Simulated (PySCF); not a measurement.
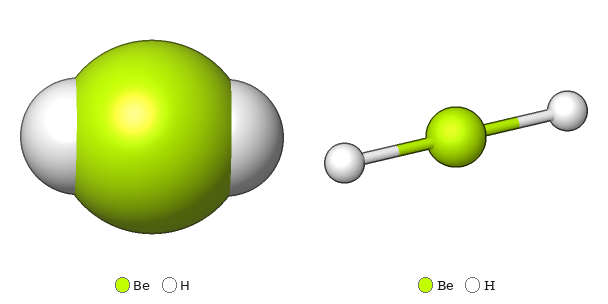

Figure made from data computed with PySCF.

The same structure drawn twice, from different directions.

Describe the molecule.

The molecule is BeH₂. SMILES: `[BeH2]`. This geometry has D∞h symmetry. All atoms lie on one line. Coordination: 1 Be linear.

Time and hardware: the PBE0-D3(BJ)/def2-SVP geometry optimisation behind this (3 atoms in its input) took 1.2 s of wall time on one thread (processor not recorded).
